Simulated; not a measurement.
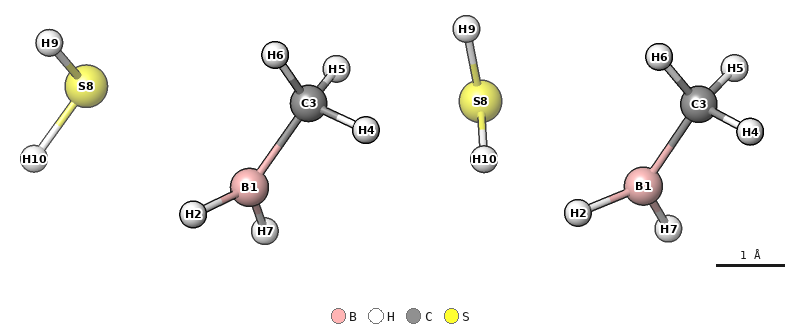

Two geometries of CH7BS, drawn at one scale. One is the start of a relaxation, the other its converged end. Style: ball-and-stick. Shown at a tilt.

All numbers below come from RHF/cc-pVDZ. Settings: no spin polarisation; force threshold 0.03 eV/Å; at most 50 steps.

Which geometry has the lower energy?

Answer. The left one is the relaxed one. The run was meant to prepare an end point of a later path (reaction) calculation, from a guessed geometry; whether the relaxed structure still is that end point isn't judged here. Over 22 accepted moves (28 points after the start) the energy falls by 18.4 kJ/mol. Largest force component: 1.1 eV/Å at the start, 0.028 eV/Å at the end. The line search rejected the trial steps at points 5, 8, 17, 18, 25, 27 of the run, counted from 0. The forces were under the threshold at step 10 (counted from 0), but the run went on from there. H10 moves most after the best rigid fit: 1.21 Å. Largest moves by element: H 1.21 Å, S 0.24 Å, B 0.22 Å, C 0.15 Å. Near-neighbour distances that change, for instance: S8–H10 1.369 → 1.340 Å, B1–H2 1.196 → 1.204 Å.

Limits of the set-up: Hartree-Fock leaves out electron correlation.

The run behind this (10 atoms in its input) took 32 s of wall time on one thread of Arm Neoverse V2, with a peak memory of 0.14 GiB. Launch command: `dft run input.yaml --threads 1 --pin off --max-ram 2048MiB --backend cpu --events-out ev --progress --plain --runs-dir out`. The host was shared with other jobs. The program was a development build.
